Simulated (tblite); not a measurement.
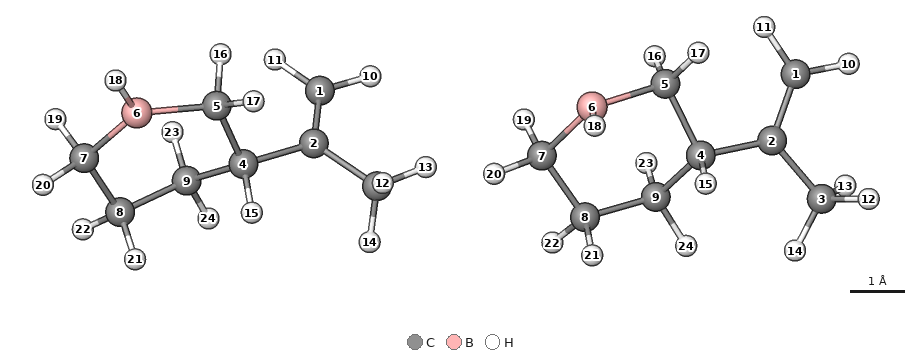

Two geometries of C₈H₁₅B, drawn at one scale. One is the start of a relaxation, the other its converged end. A ball-and-stick model, seen at a tilt.

Method: tblite, GFN2-xTB geometry optimisation, gas phase. 

**Which geometry has the lower energy?**

The left one is the relaxed one. After 197 geometry steps the energy has fallen by 22.7 kcal/mol. The atom that moves furthest after the best rigid fit is H11 (1.71 Å). Largest moves by element: H 1.71 Å, C 1.02 Å, B 0.23 Å. Among the contacts that change: C3–H12 1.131 → 1.090 Å, B6–C7 1.611 → 1.572 Å, C4–H15 1.133 → 1.096 Å, C2–C4 1.479 → 1.513 Å. Bond angles that change, for instance: C4–C5–B6 103.6° → 115.2°, H16–C5–H17 113.7° → 104.8°, B6–C7–C8 108.3° → 114.9°. Groups turn about C2–C4 by about 65°, C2–C3 by about 50°.

Run time: the GFN2-xTB geometry optimisation behind this (24 atoms in its input) took 1.7 s of wall time on one thread of Arm Neoverse V1, with a peak memory of 0.18 GiB. The host was shared with other jobs.
